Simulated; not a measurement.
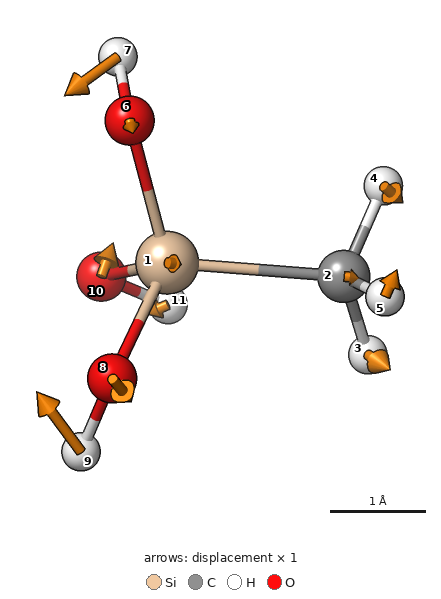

This is a relaxation of CH6O3Si. The starting structure is drawn; orange arrows show the displacements, at their true length. The two geometries are superimposed by the best rigid fit.

The picture is a ball-and-stick view, seen face on.

The run prepares the start of a later molecular dynamics calculation, from a guessed geometry.

The calculation used RKS B3LYP/STO-3G. Set-up: no spin polarisation; force threshold 0.02 eV/Å; at most 40 steps.

**Which element moves most?**

Hydrogen: up to 0.85 Å, against 0.52 Å for oxygen.

**What did the optimiser do to the structure, and how much energy did it gain?**

The largest move after the best rigid fit is that of H9, 0.85 Å. Largest moves by element: H 0.85 Å, O 0.52 Å, Si 0.21 Å, C 0.17 Å. Some distances before and after: Si1–O10 1.679 → 1.711 Å, C2–H3 1.110 → 1.097 Å, O10–H11 1.010 → 1.021 Å, Si1–C2 1.870 → 1.875 Å. Bond angles that change, for instance: O6–Si1–O10 109.5° → 102.5°, Si1–O6–H7 109.5° → 103.5°, C2–Si1–O10 109.5° → 115.4°. Among other motions, groups turn about Si1–O8 by about 90°, Si1–O10 by about 45°, Si1–O6 by about 45°. After 18 accepted moves (21 points after the start) the energy has fallen by 30.3 kJ/mol. Largest force component: 1.1 eV/Å at the start, 0.007 eV/Å at the end. The line search rejected the trial steps at points 11, 13, 16 of the run, counted from 0. The forces were under the threshold at step 14 (counted from 0), but the run went on from there.

Limits of the set-up: STO-3G is a minimal basis, so the numbers are rough.

Cost: the B3LYP/STO-3G relaxation behind this (11 atoms in its input) took 54 s of wall time on one thread of AMD EPYC 7R43 (Zen 3), with a peak memory of 0.13 GiB. Command: `dft run input.yaml --threads 1 --pin off --max-ram 2048MiB --backend cpu --events-out ev --progress --plain --runs-dir out`. The host was shared, and the program was a development build.
